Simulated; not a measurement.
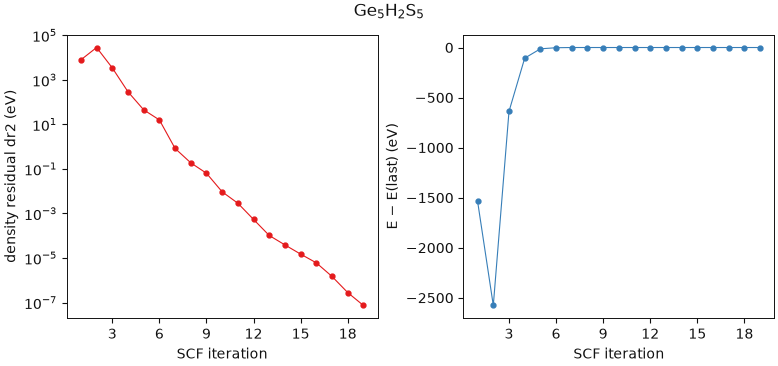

The plot shows the SCF iterations of a calculation: density residual dr2, Harris–Foulkes energy less its last value. The starting density is a sum of atomic densities corrected by a trained network.

Ge5H2S5 (12 atoms in the cell), run with an electronic-structure code.

```
crystal:
  lattice:
    - [12.9648365, 0.0, 0.0]
    - [0.0, 5.6621939, 0.0]
    - [0.0, 0.0, 1.88749768]
  atoms:
    - { symbol: Ge, position: [0.2874504299, 0.4245690976, 0.5] }
    - { symbol: Ge, position: [0.4008216762, 0.4723729108, 0.0] }
    - { symbol: Ge, position: [0.5179908017, 0.480274108, 0.5] }
    - { symbol: Ge, position: [0.6362894111, 0.4574186813, 0.0] }
    - { symbol: Ge, position: [0.7443469861, 0.4065763852, 0.5] }
    - { symbol: S, position: [0.2328105971, 0.5294715168, 0.0] }
    - { symbol: S, position: [0.3515462115, 0.5877351443, 0.5] }
    - { symbol: S, position: [0.47540121, 0.6090610414, 0.0] }
    - { symbol: S, position: [0.5984887469, 0.596705292, 0.5] }
    - { symbol: S, position: [0.7221055859, 0.5553160924, 0.0] }
    - { symbol: H, position: [0.8064963272, 0.4517088316, 0.5] }
    - { symbol: H, position: [0.194046993, 0.4386805435, 0.0] }
basis:
  ecutwfc: 420
kpoints:
  mp_grid: { grid: [1, 1, 15] }
hamiltonian:
  xc: pbe
scf:
  occupations: { method: gaussian, width: 0.05 }
  max_iter: 60
output:
  forces: true
  eigenvalues: true
  stress: true
```

Run as:
```bash
dft run input.yaml --threads 4 --pin off --max-ram 11264MiB --backend cpu --events-out ev --progress --plain --runs-dir out
```

> Did the calculation converge?

Converged, in 19 iterations. The residual comes down, with one marked jump up, by a factor of about 4, at step 2.

> What is the residual at the start and at the end?

It starts near 8 × 10³ and ends near 7 × 10⁻⁸ eV.

> Is anything amiss with this input?

The input holds a fault (a lattice far too small). The SCF closed all the same, which doesn't make the results meaningful for the real system.

Time and hardware: the run behind this (12 atoms in its input) took 12 s on 4 threads of Intel Xeon Platinum 8259CL (Skylake/Cascade Lake), with a peak memory of 0.56 GiB. The host was shared, so the time is rough. The program was a development build.
